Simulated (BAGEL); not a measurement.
# HF/6-31G(d) (density fitting with qzvpp-jkfit, spherical functions) run of CH4ClFSi (SMILES C[SiH](F)Cl)

Aim: the vertical ionisation energy of CH4ClFSi at HF/6-31G* (density fitting with qzvpp-jkfit, spherical functions), from 2 runs. 

Program for the calculation: BAGEL 1.2.2.

4 further runs of the same task are left out: 2 that didn't finish, 2 set aside as unsound or not needed.

## Step 1: The structure to begin with

CH4ClFSi has 8 atoms, charge 0, and is taken as a singlet. As SMILES, `C[SiH](F)Cl`. Geometry: relaxed at PBE0-D4/def2-TZVP.

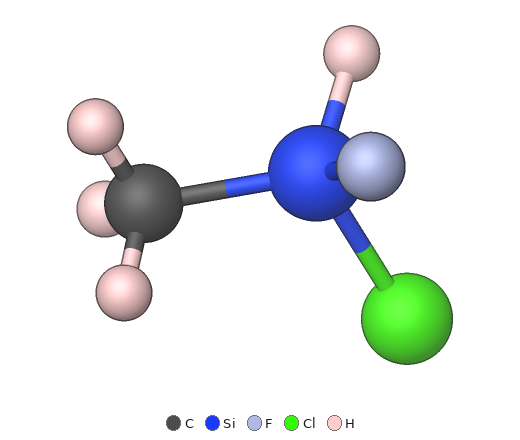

The structure, seen from a chosen angle (carbon dark grey, silicon blue, fluorine light blue, chlorine green, hydrogen pink).

## Step 2: A single-point energy at HF/6-31G(d) (density fitting with qzvpp-jkfit, spherical functions)

Input file hf.json:

```json
{ "bagel": [

{
  "title": "molecule",
  "basis": "6-31gs.json",
  "df_basis": "qzvpp-jkfit",
  "angstrom": true,
  "geometry": [
    { "atom": "C", "xyz": [   -0.276700,    0.958300,    0.083800 ] },
    { "atom": "Si", "xyz": [    0.364000,   -0.761800,   -0.084200 ] },
    { "atom": "F", "xyz": [    0.846000,   -1.290000,    1.340200 ] },
    { "atom": "Cl", "xyz": [   -1.120000,   -2.010100,   -0.735500 ] },
    { "atom": "H", "xyz": [    0.509800,    1.621300,    0.453200 ] },
    { "atom": "H", "xyz": [   -0.620600,    1.332800,   -0.882900 ] },
    { "atom": "H", "xyz": [   -1.115000,    0.988300,    0.783200 ] },
    { "atom": "H", "xyz": [    1.504600,   -0.895900,   -1.013600 ] }
  ]
},
{
  "title": "hf"
},
{
  "title": "print",
  "file": "orbitals.molden",
  "orbitals": true
}

]}
```

The basis set 6-31G* is read from a file made from the Basis Set Exchange's data (not shown).

Launch:

```bash
$ BAGEL_NUM_THREADS=1 BAGEL hf.json > hf.out
```

Log:

```text
* using 1 threads per process

  ===============================================================
  ===============================================================

  *** Geometry ***

  { "atom" : "C", "xyz" : [     -0.522887,      1.810925,      0.158359 ] },
  { "atom" : "Si", "xyz" : [      0.687860,     -1.439593,     -0.159115 ] },
  { "atom" : "F", "xyz" : [      1.598708,     -2.437747,      2.532611 ] },
  { "atom" : "Cl", "xyz" : [     -2.116493,     -3.798538,     -1.389894 ] },
  { "atom" : "H", "xyz" : [      0.963382,      3.063813,      0.856424 ] },
  { "atom" : "H", "xyz" : [     -1.172764,      2.518627,     -1.668439 ] },
  { "atom" : "H", "xyz" : [     -2.107045,      1.867616,      1.480034 ] },
  { "atom" : "H", "xyz" : [      2.843282,     -1.693006,     -1.915426 ] },

  Number of auxiliary basis functions:      480

  Since a DF basis is specified, we compute 2- and 3-index integrals:
    o Being stored without compression. Storage requirement is 0.020 GB

  Number of basis functions:       72
  Number of electrons      :       50

    * METHOD: MOLECULE                             0.31

  *** RHF ***

  === Nuclear Repulsion ===
   224.3356438901

      * DIIS with orbital gradients will be used.

  === RHF iteration (6-31gs.json) ===
      0       -887.99873692          0.01868795           0.08
      1       -888.11571981          0.01069857           0.07
      2       -888.15912908          0.00143655           0.08
      3       -888.16024573          0.00042027           0.08
      4       -888.16034945          0.00006098           0.07
      5       -888.16035266          0.00001399           0.06
      6       -888.16035284          0.00000513           0.07
      7       -888.16035287          0.00000107           0.07
      8       -888.16035287          0.00000024           0.08
      9       -888.16035287          0.00000007           0.07
     10       -888.16035287          0.00000002           0.07
     11       -888.16035287          0.00000001           0.07
    * SCF iteration converged.

    * Permanent dipole moment:
           (   -0.218111,    -0.930970,     0.237070) a.u.

    * METHOD: HF                                   1.11

    * METHOD: PRINT                                0.02

  ===============================================================
```

It took 1.6 s on 1 thread of Intel Xeon Platinum 8375C at 2.90GHz (Ice Lake), shared host; peak memory 0.1 GiB.

## Step 3: The doublet cation, same level

Input file job.json:

```json
{ "bagel" : [

{
  "title" : "molecule",
  "basis" : "6-31gs.json",
  "df_basis" : "qzvpp-jkfit",
  "angstrom" : true,
  "geometry" : [
    { "atom" : "C", "xyz" : [   -0.276700,    0.958300,    0.083800 ] },
    { "atom" : "Si", "xyz" : [    0.364000,   -0.761800,   -0.084200 ] },
    { "atom" : "F", "xyz" : [    0.846000,   -1.290000,    1.340200 ] },
    { "atom" : "Cl", "xyz" : [   -1.120000,   -2.010100,   -0.735500 ] },
    { "atom" : "H", "xyz" : [    0.509800,    1.621300,    0.453200 ] },
    { "atom" : "H", "xyz" : [   -0.620600,    1.332800,   -0.882900 ] },
    { "atom" : "H", "xyz" : [   -1.115000,    0.988300,    0.783200 ] },
    { "atom" : "H", "xyz" : [    1.504600,   -0.895900,   -1.013600 ] }
  ]
},
{ "title" : "rohf", "charge" : 1, "nopen" : 1 },
{ "title" : "print", "file" : "orbitals.molden", "orbitals" : true }

]}
```

The basis set 6-31G* is read from a file made from the Basis Set Exchange's data (not shown).

Launch:

```bash
$ BAGEL_NUM_THREADS=1 BAGEL job.json > job.out
```

Log:

```text
* using 1 threads per process

  ===============================================================
  ===============================================================

  *** Geometry ***

  { "atom" : "C", "xyz" : [     -0.522887,      1.810925,      0.158359 ] },
  { "atom" : "Si", "xyz" : [      0.687860,     -1.439593,     -0.159115 ] },
  { "atom" : "F", "xyz" : [      1.598708,     -2.437747,      2.532611 ] },
  { "atom" : "Cl", "xyz" : [     -2.116493,     -3.798538,     -1.389894 ] },
  { "atom" : "H", "xyz" : [      0.963382,      3.063813,      0.856424 ] },
  { "atom" : "H", "xyz" : [     -1.172764,      2.518627,     -1.668439 ] },
  { "atom" : "H", "xyz" : [     -2.107045,      1.867616,      1.480034 ] },
  { "atom" : "H", "xyz" : [      2.843282,     -1.693006,     -1.915426 ] },

  Number of auxiliary basis functions:      480

  Since a DF basis is specified, we compute 2- and 3-index integrals:
    o Being stored without compression. Storage requirement is 0.020 GB

  Number of basis functions:       72
  Number of electrons      :       50

    * METHOD: MOLECULE                             0.39

  *** Open-shell HF ***

  === Nuclear Repulsion ===
   224.3356438901

      * DIIS with orbital gradients will be used.

  === ROHF iteration (6-31gs.json) ===
      0       -887.53727723          0.03925989           0.16
      1       -887.66502323          0.02539374           0.16
      2       -887.70337735          0.01595420           0.16
      3       -887.72890491          0.00129427           0.16
      4       -887.73001963          0.00097672           0.13
      5       -887.73082294          0.00080371           0.12
      6       -887.73256339          0.00057870           0.12
      7       -887.73354570          0.00055135           0.16
      8       -887.73363178          0.00055280           0.16
      9       -887.73359806          0.00054659           0.13
     10       -887.73309076          0.00047109           0.12
     11       -887.73292687          0.00034817           0.12
     12       -887.73274902          0.00023281           0.12
     13       -887.73282138          0.00013891           0.12
     14       -887.73292291          0.00007516           0.12
     15       -887.73295066          0.00004684           0.12
     16       -887.73296652          0.00002953           0.12
     17       -887.73296591          0.00001494           0.12
     18       -887.73297187          0.00000952           0.12
     19       -887.73297402          0.00000938           0.14
     20       -887.73297320          0.00000966           0.12
     21       -887.73296950          0.00000811           0.13
     22       -887.73296862          0.00000675           0.12
     23       -887.73296823          0.00000464           0.12
     24       -887.73296984          0.00000285           0.11
     25       -887.73297137          0.00000174           0.12
     26       -887.73297153          0.00000121           0.13
     27       -887.73297184          0.00000101           0.14
     28       -887.73297172          0.00000067           0.12
     29       -887.73297189          0.00000065           0.14
     30       -887.73297185          0.00000059           0.15
     31       -887.73297192          0.00000058           0.12
     32       -887.73297198          0.00000060           0.13
     33       -887.73297180          0.00000053           0.16
     34       -887.73297187          0.00000051           0.16
     35       -887.73297190          0.00000050           0.13
     36       -887.73297191          0.00000051           0.12
     37       -887.73297181          0.00000043           0.12
     38       -887.73297183          0.00000041           0.12
     39       -887.73297177          0.00000031           0.13
     40       -887.73297180          0.00000026           0.12
     41       -887.73297179          0.00000020           0.12
     42       -887.73297184          0.00000016           0.12
     43       -887.73297182          0.00000009           0.12
     44       -887.73297186          0.00000005           0.13
     45       -887.73297190          0.00000004           0.12
     46       -887.73297190          0.00000002           0.12
     47       -887.73297191          0.00000002           0.12
     48       -887.73297191          0.00000001           0.16
     49       -887.73297191          0.00000002           0.15
     50       -887.73297190          0.00000001           0.17
     51       -887.73297190          0.00000001           0.14
     52       -887.73297189          0.00000001           0.12
    * SCF iteration converged.

    * S^2 (ROHF) is 0.7500

    * Permanent dipole moment:
           (   -0.065532,    -1.935894,     0.669536) a.u.

    * METHOD: ROHF                                 7.19

    * METHOD: PRINT                                0.01

  ===============================================================
```

Run time: 7.8 s. Hardware: 1 thread of Intel Xeon Platinum 8375C at 2.90GHz (Ice Lake), shared host; peak memory 0.1 GiB.

## Step 4: Results

At HF/6-31G* (density fitting with qzvpp-jkfit, spherical functions):

```
                                          quantity          value
                    singlet CH4ClFSi: total energy  -888.16035 Eh
                   singlet CH4ClFSi: dipole moment         2.50 D
                     singlet CH4ClFSi: HOMO energy      -12.27 eV
                     singlet CH4ClFSi: LUMO energy        4.43 eV
                   singlet CH4ClFSi: HOMO–LUMO gap       16.69 eV
                      doublet cation: total energy  -887.73297 Eh
                              doublet cation: ⟨S²⟩          0.750
vertical ionisation energy (to the doublet cation)      11.630 eV
```

In words: Removing an electron at fixed nuclei costs 11.63 eV (1122 kJ/mol). The negative HOMO energy of the first species, 12.27 eV, lies 0.64 eV above that difference.
